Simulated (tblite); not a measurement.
# C4H3F2O2: geometry relaxation

The run: geometry relaxation of C4H3F2O2, multiplicity 2. Method and program: GFN2-xTB geometry optimisation, gas phase (tblite 0.8.0).

It belongs to a series of runs on one base structure; here: H added to aryl C.

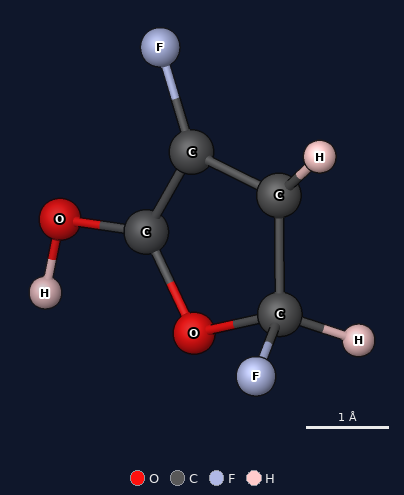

Figure 1. The input geometry (ball-and-stick view, seen at a tilt).

**The input**
```
{"job": {"kind": "relax", "xc": "GFN2-xTB", "basis": "xTB"}, "charge": 0, "multiplicity": 2}
O      2.333700     0.417200    -0.332400
C      1.000800     0.162100    -0.127300
C      0.230200     0.809600     0.731600
F      0.560500     1.853100     1.499800
C     -1.082600     0.265900     0.679200
C     -0.993000    -0.813200    -0.346900
F     -1.773400    -0.536600    -1.420600
O      0.387100    -0.863000    -0.814200
H      2.594900    -0.202300    -1.033300
H     -1.980700     0.701100     1.079000
H     -1.272200    -1.791200     0.059200
```

The first line tells a small driver script what to run in tblite; the rest is the geometry in Å.

Run on 1 CPU thread, shared host.

Launched with:
```bash
OMP_NUM_THREADS=1 python <driver script> task.json out
```

**The program's output**
```
step      E/eV     max force
  0    -751.54074    4.084
  1    -751.70638    2.926
  2    -751.78201    0.624
  3    -751.80339    0.444
  4    -751.82003    0.469
  5    -751.83068    0.293
  6    -751.83629    0.187
  7    -751.83971    0.128
  8    -751.84129    0.112
  9    -751.84268    0.126
 10    -751.84465    0.150
 11    -751.84725    0.169
 12    -751.84976    0.147
 13    -751.85139    0.102
 14    -751.85221    0.086
 15    -751.85280    0.067
 16    -751.85327    0.053
 17    -751.85360    0.057
 18    -751.85388    0.057
 19    -751.85424    0.068
 20    -751.85468    0.075
 21    -751.85510    0.065
 22    -751.85542    0.059
 23    -751.85569    0.060
 24    -751.85594    0.053
 25    -751.85616    0.044
 26    -751.85629    0.026
 27    -751.85636    0.019
 28    -751.85640    0.022
 29    -751.85644    0.015
 30    -751.85646    0.010
 31    -751.85647    0.007
```

**Trajectory as extended XYZ (Å, eV, eV/Å), 10 of the 32 frames kept, from step=0 to step=31**
```
11
Properties=species:S:1:pos:R:3:forces:R:3 step=0 energy=-751.54074
O     2.3337    0.4172   -0.3324   -1.5330  -0.9660  -0.4060
C     1.0008    0.1621   -0.1273    3.5390  -0.9080  -1.8240
C     0.2302    0.8096    0.7316   -3.3550   0.9950   1.7060
F     0.5605    1.8531    1.4998    0.1600  -0.2270  -0.1620
C    -1.0826    0.2659    0.6792    1.2110   0.5950   0.0140
C    -0.9930   -0.8132   -0.3469    0.7550   0.1580   0.1060
F    -1.7734   -0.5366   -1.4206   -0.2720  -0.2140  -0.3870
O     0.3871   -0.8630   -0.8142   -0.9120   0.9380   1.2690
H     2.5949   -0.2023   -1.0333    0.2810   0.2130   0.1060
H    -1.9807    0.7011    1.0790    0.2070  -0.3040  -0.0930
H    -1.2722   -1.7912    0.0592   -0.0830  -0.2800  -0.3280
11
Properties=species:S:1:pos:R:3:forces:R:3 step=3 energy=-751.80339
O     2.3181    0.3957   -0.3468   -0.0880  -0.2440  -0.1740
C     1.0302    0.1646   -0.1285    0.2020  -0.0380  -0.0250
C     0.1902    0.8224    0.7432   -0.2730   0.3170   0.1490
F     0.5653    1.8514    1.5000    0.0410   0.0570   0.0750
C    -1.0735    0.2781    0.6784    0.2020   0.0530  -0.1130
C    -0.9747   -0.8058   -0.3383   -0.1350   0.0340   0.0960
F    -1.7796   -0.5456   -1.4309    0.0050  -0.1550  -0.0520
O     0.3633   -0.8436   -0.7821   -0.0070   0.2290   0.3630
H     2.6127   -0.2035   -1.0409    0.2170  -0.0690  -0.1460
H    -1.9724    0.6861    1.0760   -0.1400  -0.1610   0.0940
H    -1.2742   -1.7972    0.0438   -0.0230  -0.0210  -0.2670
11
Properties=species:S:1:pos:R:3:forces:R:3 step=7 energy=-751.83971
O     2.3224    0.3702   -0.3674    0.0790   0.0300   0.0260
C     1.0363    0.1739   -0.1138   -0.0540   0.0500   0.0220
C     0.1826    0.8557    0.7448    0.0740  -0.0580  -0.0830
F     0.5688    1.8690    1.5172   -0.0630   0.0530   0.0120
C    -1.0755    0.2935    0.6743   -0.0070   0.0720   0.0010
C    -0.9834   -0.7978   -0.3288    0.0970   0.0090  -0.0170
F    -1.7782   -0.5651   -1.4407    0.0470   0.0410  -0.0380
O     0.3603   -0.8319   -0.7463    0.0090  -0.0810  -0.0340
H     2.6393   -0.2187   -1.0650   -0.1040  -0.0590  -0.0100
H    -1.9870    0.6574    1.0901   -0.0390  -0.0690   0.1000
H    -1.2801   -1.8037    0.0096   -0.0380   0.0130   0.0220
11
Properties=species:S:1:pos:R:3:forces:R:3 step=10 energy=-751.84465
O     2.3296    0.3679   -0.3678   -0.0910  -0.0450  -0.0040
C     1.0391    0.1773   -0.1158    0.0450   0.0110  -0.0060
C     0.1861    0.8601    0.7412   -0.0990   0.0310   0.0400
F     0.5600    1.8775    1.5193   -0.0280  -0.0410  -0.0880
C    -1.0762    0.3029    0.6716    0.0240  -0.0700  -0.0720
C    -0.9773   -0.7961   -0.3298   -0.0340   0.0110   0.0150
F    -1.7693   -0.5620   -1.4465    0.0750   0.0420  -0.0130
O     0.3655   -0.8383   -0.7439    0.0210   0.0920   0.0820
H     2.6271   -0.2284   -1.0683   -0.0440  -0.0280   0.0050
H    -1.9930    0.6427    1.1067    0.1280  -0.0750   0.0200
H    -1.2861   -1.8009    0.0075    0.0030   0.0720   0.0220
11
Properties=species:S:1:pos:R:3:forces:R:3 step=14 energy=-751.85221
O     2.3317    0.3564   -0.3714   -0.0090   0.0170  -0.0120
C     1.0417    0.1888   -0.1128   -0.0360  -0.0180   0.0220
C     0.1800    0.8715    0.7359    0.0160   0.0150  -0.0040
F     0.5401    1.8923    1.5100    0.0190   0.0700  -0.0020
C    -1.0759    0.3074    0.6594    0.0160  -0.0440   0.0720
C    -0.9704   -0.7903   -0.3323   -0.0120  -0.0100  -0.0350
F    -1.7390   -0.5487   -1.4636    0.0150   0.0170  -0.0610
O     0.3755   -0.8378   -0.7263   -0.0220  -0.0330  -0.0230
H     2.5987   -0.2524   -1.0741    0.0160  -0.0070   0.0170
H    -1.9802    0.6009    1.1420   -0.0030   0.0200   0.0300
H    -1.2967   -1.7853    0.0071    0.0010  -0.0270  -0.0040
11
Properties=species:S:1:pos:R:3:forces:R:3 step=17 energy=-751.85360
O     2.3286    0.3562   -0.3735    0.0010   0.0210  -0.0070
C     1.0395    0.1880   -0.1107    0.0000   0.0000  -0.0100
C     0.1790    0.8753    0.7359    0.0150  -0.0270  -0.0080
F     0.5390    1.9017    1.5057   -0.0090  -0.0100  -0.0450
C    -1.0740    0.3015    0.6655   -0.0100   0.0100   0.0180
C    -0.9719   -0.7905   -0.3356    0.0240  -0.0010   0.0400
F    -1.7314   -0.5440   -1.4731    0.0090   0.0130   0.0140
O     0.3751   -0.8397   -0.7247   -0.0030  -0.0030   0.0080
H     2.5961   -0.2570   -1.0724    0.0090  -0.0010   0.0200
H    -1.9763    0.5962    1.1511   -0.0140   0.0100   0.0210
H    -1.2983   -1.7852    0.0059   -0.0220  -0.0130  -0.0510
11
Properties=species:S:1:pos:R:3:forces:R:3 step=21 energy=-751.85510
O     2.3254    0.3623   -0.3785   -0.0020   0.0040  -0.0070
C     1.0381    0.1875   -0.1120    0.0130   0.0120  -0.0140
C     0.1787    0.8736    0.7348   -0.0380   0.0200   0.0070
F     0.5359    1.9119    1.4883    0.0100   0.0090   0.0040
C    -1.0739    0.2960    0.6761    0.0050  -0.0200  -0.0350
C    -0.9705   -0.7915   -0.3311   -0.0350  -0.0170  -0.0290
F    -1.7189   -0.5330   -1.4775   -0.0140   0.0410   0.0490
O     0.3753   -0.8441   -0.7189    0.0230  -0.0250   0.0350
H     2.5964   -0.2633   -1.0646    0.0220   0.0010   0.0050
H    -1.9741    0.5923    1.1678    0.0280  -0.0170  -0.0170
H    -1.3070   -1.7889   -0.0103   -0.0100  -0.0080   0.0000
11
Properties=species:S:1:pos:R:3:forces:R:3 step=24 energy=-751.85594
O     2.3236    0.3667   -0.3824    0.0020   0.0060  -0.0010
C     1.0373    0.1893   -0.1137   -0.0210  -0.0080   0.0040
C     0.1758    0.8744    0.7333    0.0360   0.0130  -0.0360
F     0.5348    1.9182    1.4782   -0.0150   0.0070   0.0180
C    -1.0736    0.2911    0.6785    0.0150   0.0050   0.0160
C    -0.9718   -0.7943   -0.3303    0.0350  -0.0070   0.0100
F    -1.7147   -0.5206   -1.4743   -0.0310   0.0340  -0.0240
O     0.3775   -0.8503   -0.7107   -0.0110  -0.0290  -0.0030
H     2.6002   -0.2668   -1.0592    0.0090   0.0040   0.0070
H    -1.9699    0.5877    1.1752   -0.0140  -0.0180  -0.0120
H    -1.3138   -1.7927   -0.0206   -0.0050  -0.0070   0.0210
11
Properties=species:S:1:pos:R:3:forces:R:3 step=28 energy=-751.85640
O     2.3223    0.3697   -0.3846    0.0010  -0.0020  -0.0050
C     1.0366    0.1882   -0.1156    0.0090  -0.0030  -0.0040
C     0.1765    0.8766    0.7292   -0.0130  -0.0010   0.0040
F     0.5324    1.9214    1.4747   -0.0010  -0.0020  -0.0050
C    -1.0711    0.2883    0.6813    0.0000  -0.0080   0.0050
C    -0.9707   -0.7961   -0.3288   -0.0130   0.0070   0.0000
F    -1.7152   -0.5105   -1.4730    0.0150  -0.0030   0.0160
O     0.3778   -0.8562   -0.7071    0.0010   0.0090  -0.0040
H     2.6038   -0.2676   -1.0553    0.0100  -0.0020  -0.0020
H    -1.9691    0.5831    1.1762   -0.0040  -0.0090  -0.0080
H    -1.3179   -1.7942   -0.0231   -0.0050   0.0140   0.0030
11
Properties=species:S:1:pos:R:3:forces:R:3 step=31 energy=-751.85647
O     2.3222    0.3701   -0.3857    0.0020   0.0000  -0.0020
C     1.0368    0.1879   -0.1160   -0.0020   0.0060   0.0010
C     0.1760    0.8769    0.7284    0.0010  -0.0040   0.0060
F     0.5315    1.9221    1.4733    0.0040   0.0030  -0.0010
C    -1.0707    0.2871    0.6828   -0.0030  -0.0010  -0.0010
C    -0.9709   -0.7957   -0.3281    0.0050  -0.0040  -0.0030
F    -1.7137   -0.5085   -1.4720   -0.0030   0.0030  -0.0030
O     0.3777   -0.8566   -0.7068    0.0020   0.0010  -0.0020
H     2.6055   -0.2683   -1.0547    0.0040  -0.0020  -0.0010
H    -1.9697    0.5808    1.1761   -0.0060  -0.0010   0.0010
H    -1.3195   -1.7931   -0.0233   -0.0040  -0.0020   0.0060
```

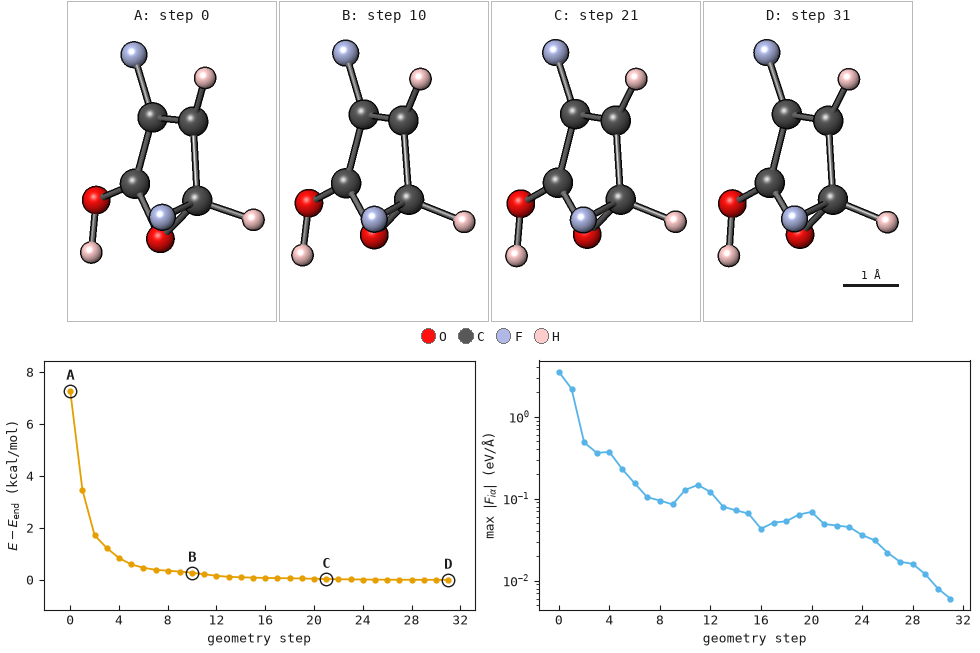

Figure 2. Frames of the relaxation (ball-and-stick view, seen at a tilt) above the curves, on which the letters mark them (steps are counted from 0).

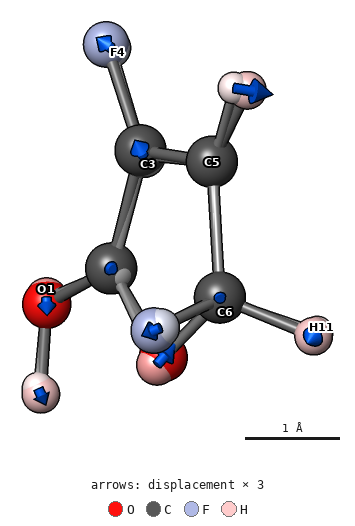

Figure 3. Start (faint) and end (solid) with the displacements as blue arrows, magnified 3 times (ball-and-stick view, seen at a tilt). The two geometries are laid on each other by the best rigid fit. Over 31 geometry steps the energy falls by 7.28 kcal/mol. Largest force component: 3.5 eV/Å at the start, 0.006 eV/Å at the end. H10 moves most after the best rigid fit: 0.16 Å. By element the largest moves are H 0.16 Å, O 0.11 Å, C 0.09 Å, F 0.08 Å. Among the contacts that change: C2–C3 1.323 → 1.389 Å, C6–O8 1.458 → 1.402 Å, O1–C2 1.373 → 1.326 Å, C3–C5 1.422 → 1.380 Å. Among the angles that change: O1–C2–C3 124.9° → 131.0°, C3–C2–O8 115.4° → 110.0°, F7–C6–H11 109.2° → 104.2°. (Atoms are counted from 1 in the order of the input.)

**Key numbers**

| quantity | value |
| --- | --- |
| outcome | converged |
| total energy | −751.8565 eV |
| peak memory | 0.18 GiB |

The GFN2-xTB geometry optimisation behind this (11 atoms in its input) needed 0.11 s on one thread of Intel Xeon 6975P-C. The machine was shared, so the time is rough.
